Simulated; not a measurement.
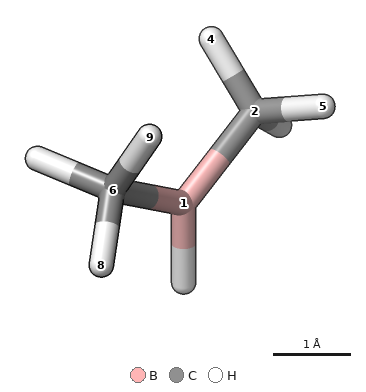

Starting structure of C2H7B. Style: stick. Shown from a free direction.

The run prepares the start of a later molecular dynamics calculation, from a guessed geometry.

The calculation used RKS PBE-D4/def2-SVP.

Input
```yaml
crystal:
  periodic: [false, false, false]
  atoms:
    - { symbol: B, position_ang: [0.0, 0.0, 0.0] }
    - { symbol: C, position_ang: [0.0, 0.0, 1.6] }
    - { symbol: H, position_ang: [-0.9996, -0.3092, 1.9705] }
    - { symbol: H, position_ang: [0.7676, -0.7111, 1.9705] }
    - { symbol: H, position_ang: [0.232, 1.0203, 1.9705] }
    - { symbol: C, position_ang: [1.3856, 0.0, -0.8] }
    - { symbol: H, position_ang: [1.7152, -1.0462, -0.9702] }
    - { symbol: H, position_ang: [1.2491, 0.508, -1.7774] }
    - { symbol: H, position_ang: [2.1552, 0.5381, -0.2082] }
    - { symbol: H, position_ang: [-1.0305, 0.0, -0.595] }
basis:
  gaussian: { orbitals: def2-SVP }
hamiltonian:
  xc: pbe
  dispersion: d4
relax:
  f_tol: 0.02
  max_steps: 40
```

Run as
```bash
dft run input.yaml --threads 1 --pin off --max-ram 2048MiB --backend cpu --events-out ev --progress --plain --runs-dir out
```

Predict the outcome.

Answer. The largest move after the best rigid fit is that of H4, 0.42 Å. By element the largest moves are H 0.42 Å, B 0.07 Å, C 0.02 Å. Among the contacts that change: B1–H10 1.190 → 1.226 Å, B1–C2 1.600 → 1.566 Å, C2–H5 1.110 → 1.120 Å. Bond angles that change, for instance: B1–C6–H9 109.5° → 115.7°, B1–C2–H4 109.5° → 115.6°, B1–C2–H5 109.5° → 104.1°. Among other motions, groups turn about B1–C2 by about 20°. After 6 accepted moves (8 points after the start) the energy has fallen by 0.122 eV. Largest force component: 1.4 eV/Å at the start, 0.018 eV/Å at the end. The line search rejected the trial steps at points 4, 7 of the run, counted from 0. The run took 19 s on 1 thread of Arm Neoverse V1 (shared host), peak memory 0.13 GiB.

Step by step:

| step | E − E(0), eV | largest force component, eV/Å | note |
| --- | --- | --- | --- |
| 0 | 0.0000 | 1.3758 |  |
| 1 | -0.0818 | 0.4350 |  |
| 2 | -0.1048 | 0.3637 |  |
| 3 | -0.1152 | 0.0790 |  |
| 4 | -0.1130 | 0.3967 | rejected |
| 5 | -0.1194 | 0.0438 |  |
| 6 | -0.1202 | 0.1826 |  |
| 7 | -0.1201 | 0.1873 | rejected |
| 8 | -0.1220 | 0.0183 |  |

The structure at the end:

```xyz
10

B     0.0562    0.0253    0.0319
C    -0.0014   -0.0189    1.5965
H    -0.8767   -0.5624    2.0072
H     0.9288   -0.3507    2.1014
H    -0.1607    1.0485    1.8945
C     1.3878   -0.0006   -0.7928
H     1.4645   -1.0521   -1.1679
H     1.3636    0.6245   -1.7089
H     2.3143    0.1999   -0.2172
H    -1.0019    0.0864   -0.5840
```

After the run, drawn alike:

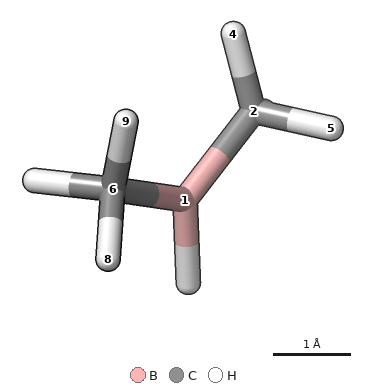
